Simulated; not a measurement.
Consider Re-Rh-Rh-Re stack of (111) layers.

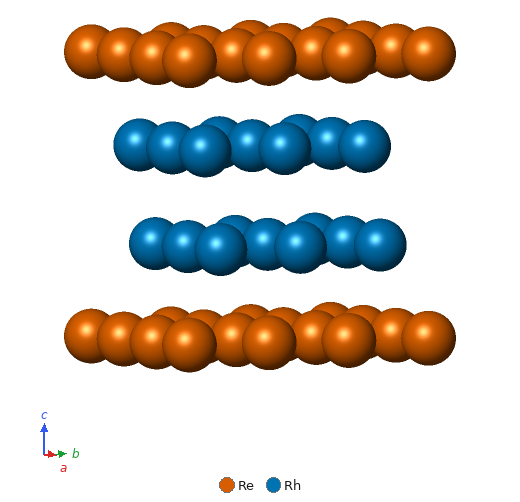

The structure (rhenium orange, rhodium blue). 3×3×1 cells are drawn. Some periodic images of atoms are drawn too.

The cell holds 4 atoms: 2 Re and 2 Rh. Its edges and angles: a = 2.647 Å, b = 2.647 Å, c = 36.964 Å, α = 90.0°, β = 90.0°, γ = 120.0°. Vacuum lies along c.

```xyz
4
Lattice="2.6466 0.0000 0.0000 -1.3233 2.2920 0.0000 0.0000 0.0000 36.9636" Properties=species:S:1:pos:R:3
Re    0.0000    0.0000    5.5361
Rh    0.0000    1.5280    7.6413
Rh    1.3233    0.7640    9.9405
Re    0.0000    0.0000   12.0457
```

Method: DFT LDA, scalar-relativistic, plane waves, PAW; PAW set soft_1. Run with cutoff 420 eV, 9×9×1 k-mesh, Methfessel-Paxton occupations, smearing width 0.2 eV, 18×18×1 scattering mesh, 3×3×1 q-mesh, PAW set soft 1. Values taken over the cell's volume include its vacuum. No spin–orbit coupling, which matters for Re. The structure is a hand-built model.

**Question.** Give the Eliashberg function α²F against phonon energy at this level of theory.

λ = 2∫α²F(ω)/ω dω weights soft modes most: the lower half of the spectrum holds 29 % of the area but 42 % of λ. The coupling constant from the curve is λ = 0.58; modes below 17.6 meV give half. Distinct peaks of the Eliashberg function α²F (α²F) stand at 12.0, 13.2, 19.8, 24.8 and 28.7 meV; the one at 19.8 meV is strongest.

The Eliashberg function α²F has structure finer than the step of the table below, so its rows give means over 2 meV, whole bins alone (the curve runs from 0.123 to 31.4 meV). Peaks (meV: height): α²F 12.0: 0.906, 13.2: 0.497, 15.7: 0.400, 19.8: 0.921, 22.3: 0.356, 24.8: 0.622, 28.7: 0.423; Re 12.0: 0.865, 13.2: 0.463, 15.7: 0.344, 19.8: 0.449, 24.8: 0.183; Rh 19.8: 0.472, 21.6: 0.214, 24.8: 0.440, 26.7: 0.203, 28.7: 0.381.

Eliashberg function α²F against phonon energy; means over each step:

```
phonon energy (meV)      α²F       Re       Rh
                  2   3.3e-4   2.2e-4   1.0e-4
                  4  0.00173  0.00115   5.8e-4
                  6  0.00573  0.00404  0.00167
                  8   0.0112  0.00847  0.00279
                 10   0.0244   0.0197  0.00472
                 12    0.365    0.339   0.0268
                 14    0.283    0.266   0.0167
                 16    0.227    0.189   0.0384
                 18    0.183    0.101   0.0820
                 20    0.395    0.176    0.219
                 22    0.251   0.0777    0.173
                 24    0.253   0.0533    0.199
                 26    0.209   0.0446    0.164
                 28    0.181   0.0283    0.153
                 30    0.224   0.0128    0.211
```

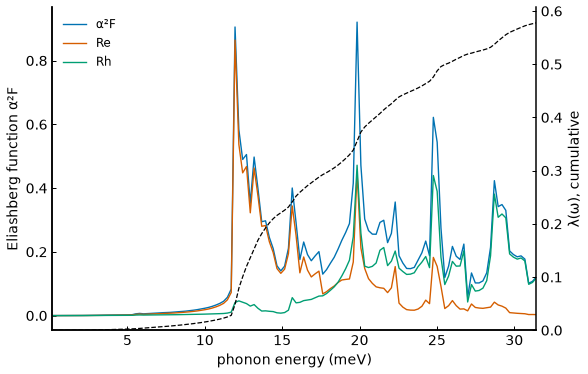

Eliashberg function α²F against phonon energy. The dashed line is the running λ.

Cost of the run (DFPT phonons and electron-phonon coupling, LDA, ReRh, 4 atoms, k-mesh 9×9×1, cutoff 420 eV, q-mesh 3×3×1, dense mesh 18×18×1): 18 min of wall time on 4 threads of Arm Neoverse N1, shared host.

[Logs are printed without paths, hosts, clocks, repeated set-up lines and the standing remarks that a program may print on its own settings, such as how far it seeks lower states.]

[Hosts, paths, dates, database ids (printed as entryN), source tags and the programs' standing remarks are cut or masked in the printed files.]
